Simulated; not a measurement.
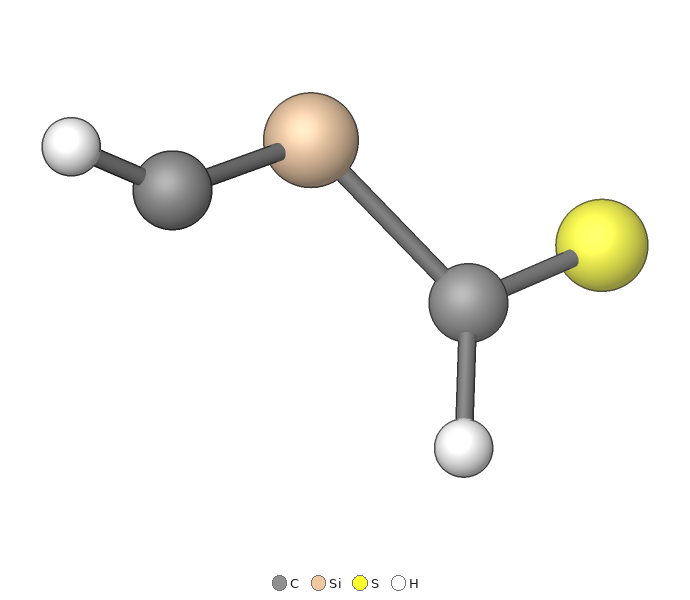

The picture shows the input geometry.

Input file:

```yaml
crystal:
  periodic: [false, false, false]
  atoms:
    - {symbol: C, position_ang: [-0.309544, 1.219317, -0.842468]}
    - {symbol: Si, position_ang: [-0.600185, -0.146052, -0.525739]}
    - {symbol: C, position_ang: [0.323205, -0.751382, 0.650194]}
    - {symbol: S, position_ang: [-0.005116, -2.104495, 0.916668]}
    - {symbol: H, position_ang: [-0.554815, 1.871589, -1.371669]}
    - {symbol: H, position_ang: [1.146454, -0.088977, 1.173015]}
basis:
  gaussian: {orbitals: def2-SVP}
hamiltonian: {xc: pbe, dispersion: d4}
relax: {f_tol: 0.03, max_steps: 250}
```

Command:

```sh
dft run in.yaml --threads 2 --pin off --events-out ev --progress --plain --max-ram 4352MiB
```

What the program printed (its end):

```
mean field -20796.04560539 eV, -764.2405799321 hartree, gradient 2.3e-5 eV, S^2 0.000000; 1 other end points of the search recorded, 0 dependent functions left out
the calculation of the forces begins
reference -20796.04563328 eV, -764.2405809569 hartree; 22, 22 occupied and 52, 52 virtual orbitals, 833 factors
Total energy: -20796.20152352 eV, -764.2463098178 hartree
Atom 0 at    -0.386351     1.498924    -1.039027 Å, force    -0.007024    -0.006746    -0.004301 eV/Å
Atom 1 at    -0.630897    -0.090597    -0.581825 Å, force     0.010509     0.017312     0.002983 eV/Å
Atom 2 at     0.349709    -0.978061     0.774213 Å, force    -0.012906     0.006113    -0.015884 eV/Å
Atom 3 at     0.204134    -2.509463     1.303973 Å, force     0.001934    -0.007549     0.005359 eV/Å
Atom 4 at    -0.637699     2.364978    -1.667167 Å, force     0.004153    -0.013186     0.010085 eV/Å
Atom 5 at     1.101104    -0.285780     1.209833 Å, force     0.003334     0.004057     0.001758 eV/Å
Dipole moment:     0.014944     0.098513    -0.028691 e Å
```

The calculation behind this (6 atoms in its input) took 13 s of wall time on 2 threads of Arm Neoverse V2. The host was shared, so the time is rough. The program was a development build.
